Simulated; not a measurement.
# Bands of 2H-MoTe₂ 6 layers, 2H (AA') along high-symmetry lines in an electric field

2H-MoTe₂ 6 layers, 2H (AA'), a = 3.498 Å in the plane. A PBE calculation by the program (a plane-wave cutoff of 420 eV and 18 × 18 × 1 k-points). The field stands at right angles to the layer. Each panel has its zero at its own valence-band top.

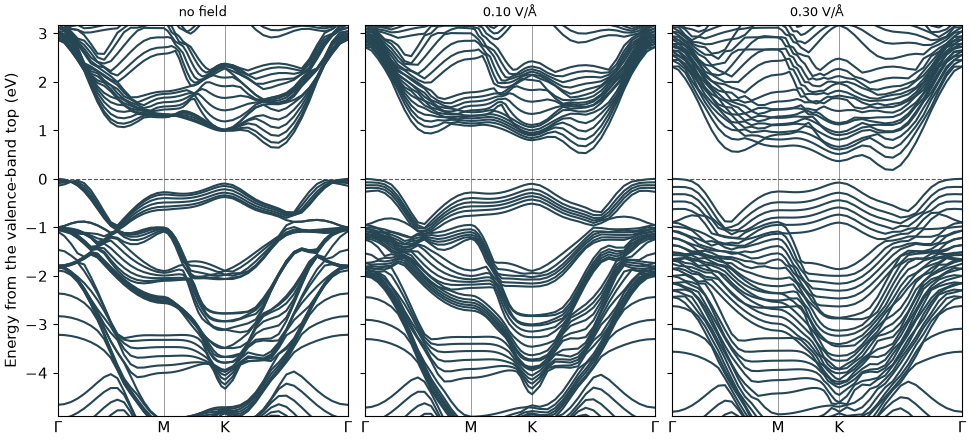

| field | gap on the path (eV) | smallest vertical gap (eV) | valence top | conduction bottom |
| --- | --- | --- | --- | --- |
| no field | 0.64 | 1.09 | Γ | between K and Γ (about 44 % of the way from K) |
| 0.10 V/Å | 0.53 | 0.90 | Γ | between K and Γ (about 44 % of the way from K) |
| 0.30 V/Å | 0.18 | 0.44 | Γ | between K and Γ (about 44 % of the way from K) |

The gap on this path is largest with no field, 0.64 eV, and smallest with 0.30 V/Å, 0.18 eV. Spin–orbit coupling is left out.

What the underlying runs cost (PBE-D3(BJ), Te2Mo, 18 atoms, k-mesh 18×18×1, cutoff 420 eV), all on 4 threads of Arm Neoverse V1, shared host:

| run | runs | wall time |
| --- | --- | --- |
| SCF, bands and DOS | 1 | 6.8 min |
| SCF and bands | 2 | 7.3 to 9.2 min each |
